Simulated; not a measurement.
# Be3F2: from a guess to a relaxed structure

The task: take a trial cell of Be3F2 to zero force and stress.

Method: DFT PBE, scalar-relativistic, plane waves, PAW.

### Step 1. The system as given

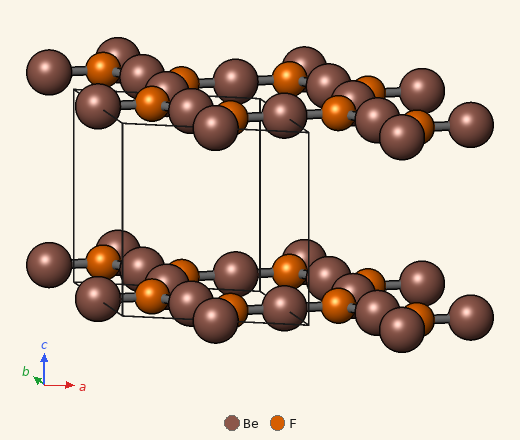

Start, viewed slightly off an axis; beryllium brown, fluorine orange. 2×2×1 cells are drawn. Atoms on the faces are drawn again on the opposite ones.

Coordinates:

```cif
data_structure
_symmetry_space_group_name_H-M 'P6/mmm'
_symmetry_Int_Tables_number 191
_cell_length_a 3.9096
_cell_length_b 3.9096
_cell_length_c 3.9623
_cell_angle_alpha 90.000
_cell_angle_beta 90.000
_cell_angle_gamma 120.000
_cell_volume 52.45
loop_
_atom_site_label
_atom_site_type_symbol
_atom_site_symmetry_multiplicity
_atom_site_Wyckoff_symbol
_atom_site_fract_x
_atom_site_fract_y
_atom_site_fract_z
_atom_site_occupancy
Be1 Be 3 f 0.50000 0.00000 0.00000 1
F1 F 2 c 0.33333 0.66667 0.00000 1
```

A structure generator made this guess: random cell by space group and Wyckoff sites (P6/mmm, No. 191). Its size is a rough estimate.

### Step 2. The guess as it stands, on a coarse mesh

Contents of input.yaml:

```yaml
crystal:
  lattice:
    - [3.9095723, 0.0, 0.0]
    - [-1.95478615, 3.38578893, 0.0]
    - [0.0, 0.0, 3.96228106]
  atoms:
    - { symbol: Be, position: [0.5, 0.0, 0.0] }
    - { symbol: Be, position: [0.0, 0.5, 0.0] }
    - { symbol: Be, position: [0.5, 0.5, 0.0] }
    - { symbol: F, position: [0.33333333, 0.66666667, 0.0] }
    - { symbol: F, position: [0.66666667, 0.33333333, 0.0] }
basis:
  ecutwfc: 420
kpoints:
  mp_grid: { grid: [6, 6, 4] }
hamiltonian:
  xc: pbe
scf:
  occupations: { method: gaussian, width: 0.1 }
  lower_state_search: "off"
output:
  forces: true
  stress: true
  eigenvalues: true
```

Launch:

```bash
> dft run input.yaml --threads 1 --pin off --max-ram 2560MiB --backend cpu --events-out ev --progress --plain --runs-dir out
```

The log of the run, shortened:

```text
Warning: RAYON_NUM_THREADS=1 ignored (pool sized by the plan → 1); use --threads N
[...]
Pseudopotentials: kind: paw
Pseudopotential: Be, paw, valence charge 2, recommended cutoff 420 eV (normal), Be.paw
Pseudopotential: F, paw, valence charge 7, recommended cutoff 420 eV (normal), F.paw
Functional definition: PBE
[...]
Crystal: 5 atoms, lattice volume = 52.449 Å³
Basis set: ecut = 420 eV, 1057 PW (Γ), exchange–correlation on 54×54×54 points (8 copies of the dense FFT grid, shifted against one another)
Bands: 15, of which v1, the nominal top of the filled ones, is band 10 counted from 1 (9 counted from 0)
Symmetry: 24 space group operations
Space group: P6/mmm (ITA 191), of the structure as read, at distance tolerance 3.7e-5 Å
[...]
Entropy (-TS):   -0.003943 eV (-0.789 meV/atom)
Fermi energy:    7.366096 eV
[...]
--- Forces (eV/Å), atoms counted from 1 ---
  atom   1  Be    -0.00000000    -0.00000000    -0.00000000
  atom   2  Be     0.00000000    -0.00000000     0.00000000
  atom   3  Be     0.00000000    -0.00000000     0.00000000
  atom   4  F      0.00000000    -0.00000000     0.00000000
  atom   5  F     -0.00000000     0.00000000    -0.00000000
[...]
--- Stress (GPa, compression-positive) ---
      282.320544      -0.000000      -0.000000
       -0.000000     282.320544       0.000000
       -0.000000       0.000000      -9.320235
  P = ⅓ Tr σ = 185.1070 GPa (1851.070 kbar)
--- Band table (eV; the first three rows and the last of 21) ---
  k-point 0: bands = ["-31.3106", "-29.2838", "-13.6517", "-13.6517", "-11.1781", "-10.7005", "-10.7005", "-9.0754", "2.0708", "7.5521", "7.5521", "9.9137", "10.3836", "10.6818", "10.6818"]
[...]
```

Wall time 1.2 s (1 thread of Arm Neoverse V2, shared host); peak memory 0.28 GiB.

Read-out: pressure 185.1 GPa, largest force 0.00 eV/Å, gap on this mesh none (metal). A guess like this is first relaxed loosely on the coarse mesh.

### Step 3. Spin check on a coarse mesh

input.yaml: that of step 2 with these lines changed.

```diff
@@ -9,4 +9,4 @@
     - { symbol: Be, position: [0.5, 0.5, 0.0] }
-    - { symbol: F, position: [0.33333333, 0.66666667, 0.0] }
-    - { symbol: F, position: [0.66666667, 0.33333333, 0.0] }
+    - { symbol: F, position: [0.33333333, 0.66666667, 0.0], spin: 1.0 }
+    - { symbol: F, position: [0.66666667, 0.33333333, 0.0], spin: 1.0 }
 basis:
@@ -24 +24,4 @@
   eigenvalues: true
+  populations: true
+magnetization:
+  spin_polarized: true
```

Launch:

```bash
> dft run input.yaml --threads 1 --pin off --max-ram 2560MiB --backend cpu --events-out ev --progress --plain --runs-dir out
```

The log of the run, shortened:

```text
[...]
SCF converged after 14 iterations
Magnetization: 0.0000 μB (10.0000 up, 10.0000 down)
Absolute magnetization: 0.0000 μB (∫|ρ↑−ρ↓|, with the PAW one-centre terms)
Spin contamination: 0.0000 ħ² per cell (⟨S²⟩ above its minimum at these occupations)
[...]
  k-point 0 ↑: bands = ["-31.3106", "-29.2838", "-13.6518", "-13.6518", "-11.1781", "-10.7006", "-10.7006", "-9.0755", "2.0708", "7.5521", "7.5521", "9.9137", "10.3836", "10.6818", "10.6818", "14.5938"]
[...]
--- Löwdin populations: 5 sites ---
  site symbol       q [e]    m [muB]
     0     Be      0.8303     0.0000
     1     Be      0.8303     0.0000
     2     Be      0.8303     0.0000
     3      F      7.7984     0.0000
     4      F      7.7984     0.0000
  spilling = 0.095618 (of n_electrons = 20.000000)
```

Wall time 3.5 s (1 thread of Arm Neoverse V2, shared host); peak memory 0.29 GiB.

Per atom:

| atom | Löwdin electrons |
| --- | --- |
| Be1 | 0.83 |
| Be2 | 0.83 |
| Be3 | 0.83 |
| F4 | 7.80 |
| F5 | 7.80 |

The Löwdin counts miss 1.91 of the 20 electrons, which the atomic orbitals do not span, so they are no charges.

The same cell is solved with trial moments on F. The largest site moment that stays is 0.00 μB and the cell's total 0.00 μB. The workflow keeps spin only above 0.25 μB on a site, so the next run goes without spin.

(Part 1 of 4 ends here.)
